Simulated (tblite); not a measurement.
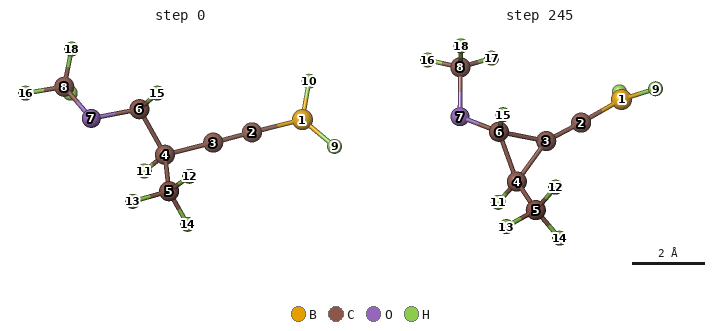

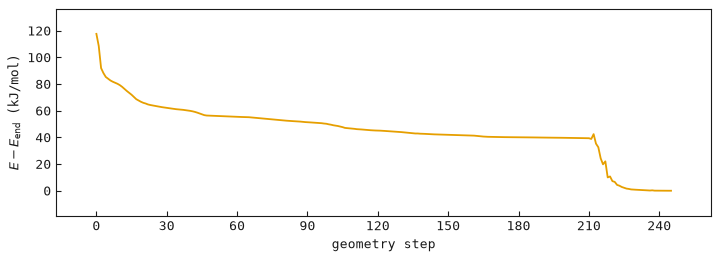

First and last geometry of a relaxation of C6H10BO (multiplicity 2), with the history of the run. The picture is a ball-and-stick view, seen at a tilt.

Level of theory: tblite 0.8.0, GFN2-xTB geometry optimisation, gas phase. 

What do the curves and the structures tell?

Answer. It converged. The energy falls by 117.7 kJ/mol in 245 geometry steps. The largest moves after the best rigid fit, 1.99 Å, are those of H9 and H17. Largest moves by element: H 1.99 Å, B 1.27 Å, C 1.23 Å, O 0.98 Å. Near-neighbour distances that change, for instance: C3–C6 2.454 → 1.531 Å, B1–C2 1.541 → 1.468 Å, C2–C3 1.197 → 1.260 Å, C4–C6 1.533 → 1.490 Å. New bonds form, among them: C3–C6 (2.45 → 1.53 Å). Among the angles between lasting bonds that change: C3–C4–C6 109.5° → 61.7°, C2–C3–C4 178.4° → 155.0°, C5–C4–C6 110.7° → 120.7°. Among other motions, torsion angles change about C6–O7 by about 40°. Cost: 1.3 s on 1 thread of Arm Neoverse V2, with other jobs on the host.
